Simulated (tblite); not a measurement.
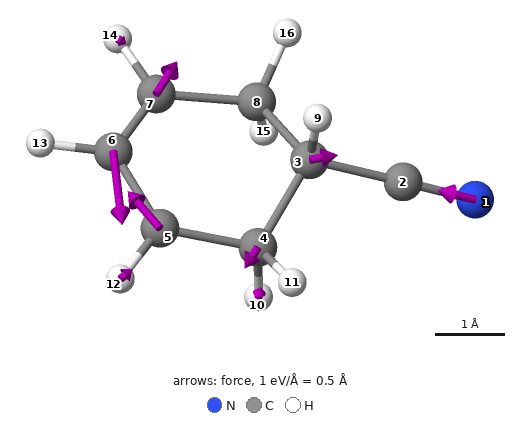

Starting geometry of C7H8N (multiplicity 2) with the computed forces as purple arrows. The picture is a ball-and-stick view, seen at a tilt.

All numbers below come from tblite, GFN2-xTB geometry optimisation, gas phase. 

**What follows when this structure is relaxed?**

It isn't relaxed: the largest force vector, on C6, is 2.56 eV/Å. The final displacements have little in common with the starting forces (cosine between the two patterns 0.19). The energy falls by 3.59 kcal/mol in 46 geometry steps. The largest moves after the best rigid fit, 0.19 Å, are those of H15 and H16. Largest moves by element: H 0.19 Å, N 0.17 Å, C 0.11 Å. Some distances before and after: C5–C6 1.432 → 1.376 Å, C2–C3 1.479 → 1.440 Å, C6–C7 1.339 → 1.376 Å, C4–H10 1.113 → 1.098 Å. Among the angles between lasting bonds that change: C6–C7–C8 123.1° → 121.0°, C3–C8–C7 112.1° → 110.1°.

The GFN2-xTB geometry optimisation behind this (16 atoms in its input) took 0.21 s of wall time on one thread of Arm Neoverse V2, with a peak memory of 0.18 GiB. The host was shared with other jobs, which can slow a run.
